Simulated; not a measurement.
**C₃H₈OSi (SMILES CC1C[SiH2]O1): density, localisation and related maps**

Input file:

```
crystal:
  periodic: [false, false, false]
  atoms:
    - {symbol: C, position_ang: [-1.455721, 0.402421, -0.840550]}
    - {symbol: C, position_ang: [-0.608421, -0.139775, 0.279095]}
    - {symbol: C, position_ang: [0.656220, -0.923130, -0.163171]}
    - {symbol: Si, position_ang: [1.532513, 0.374764, 0.857464]}
    - {symbol: O, position_ang: [-0.018687, 0.952875, 1.041927]}
    - {symbol: H, position_ang: [-2.242390, 1.048284, -0.445540]}
    - {symbol: H, position_ang: [-1.921306, -0.417108, -1.394298]}
    - {symbol: H, position_ang: [-0.845534, 0.987941, -1.533118]}
    - {symbol: H, position_ang: [-1.223046, -0.734644, 0.963223]}
    - {symbol: H, position_ang: [0.822760, -0.892797, -1.240157]}
    - {symbol: H, position_ang: [0.691558, -1.955929, 0.179550]}
    - {symbol: H, position_ang: [2.173517, -0.061328, 2.128277]}
    - {symbol: H, position_ang: [2.459033, 1.323626, 0.182199]}
basis:
  gaussian: {orbitals: def2-TZVPP}
hamiltonian: {xc: pbe0, dispersion: d4}
output: {orbitals: {seedname: orbitals}}
```

Run with:

```sh
dft run in.yaml --threads 4 --pin off --events-out ev --progress --plain --max-ram 10444MiB
```

Geometry: PBE0-D4/def2-TZVP.

Method: RKS PBE0-D4/def2-TZVPP.

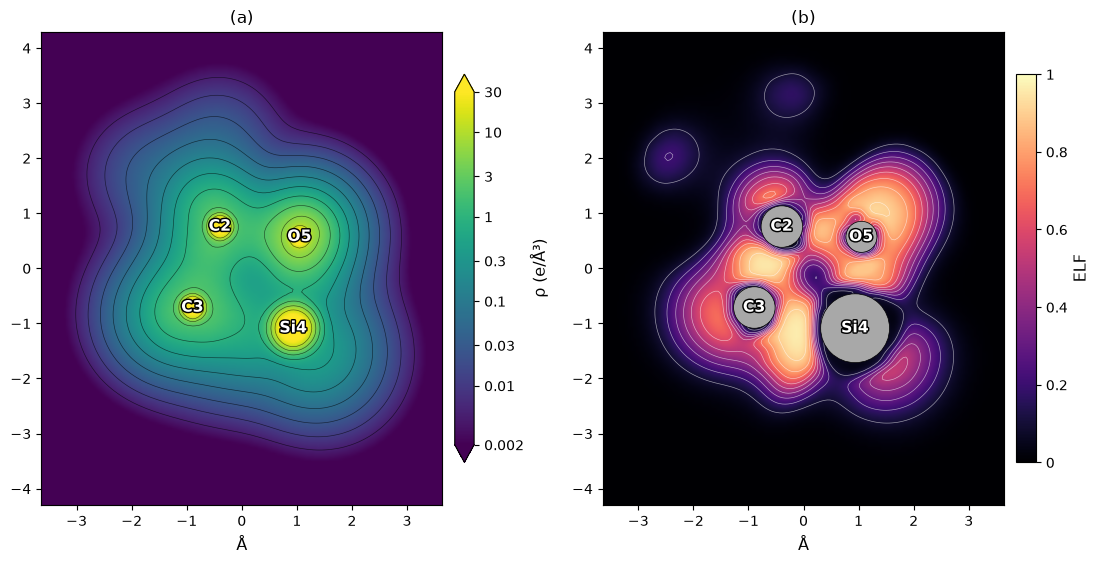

Figure 1. (a) total electron density; (b) electron localisation function on the plane of atoms C3, C2 and O5. Grey discs cover the atomic cores in the ELF map.

> What do the fields say about this system?

- Atoms in the plane: C, Si and O.
- C–O (1.46 Å): the density is about 1.9 e/Å³ at the midpoint, with its minimum of 1.6 e/Å³ about 0.5 Å from C; the ELF peaks at about 0.85 between the atoms: a polar covalent bond.
- Si–O (1.67 Å): the density is about 1.2 e/Å³ at the midpoint; the ELF peaks at about 0.90 between the atoms (a shared but strongly polarised pair).
- C–Si (1.87 Å): the density is about 0.94 e/Å³ at the midpoint; the ELF peaks at about 0.95 between the atoms: localised, covalent bonding.
- C–C (1.55 Å): ρ is about 1.6 e/Å³ halfway; the ELF peaks at about 0.95 between the atoms, as expected for a shared electron pair.
- The ELF also peaks beside O5, away from the bonds: lone-pair regions.

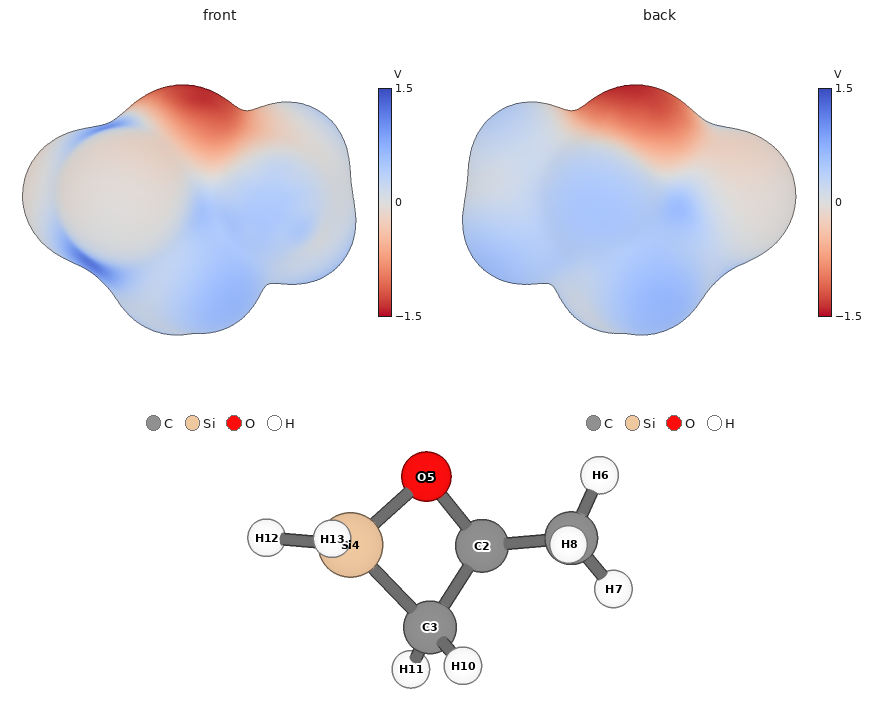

Figure 2. The molecular electrostatic potential painted on the density surface at 0.001 e/bohr³, seen from the front and from behind; red is negative and blue positive. The bare structure is drawn below in the same view.

> Where is the surface potential most negative and most positive?

The most negative region (about −1.4 V) lies over O5, the most positive (about +1.0 V) over Si4. O5 is a likely acceptor of a hydrogen bond.

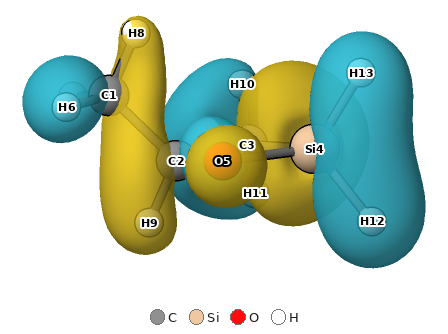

Figure 3. The HOMO−1 at ±0.08 Å⁻³ᐟ² (yellow and cyan are the two phases), seen at an oblique angle.

> Describe this orbital and give its energy.

It lies mainly on C3 (about 35 %), Si4 (about 25 %) and C2 (about 10 %). Its energy is −8.29 eV.

The PBE0-D4/def2-TZVPP single point behind this (13 atoms in its input) needed 1.2 s on 4 threads of AMD EPYC 9R45. The host was shared, so the time is rough. The program was a development build.
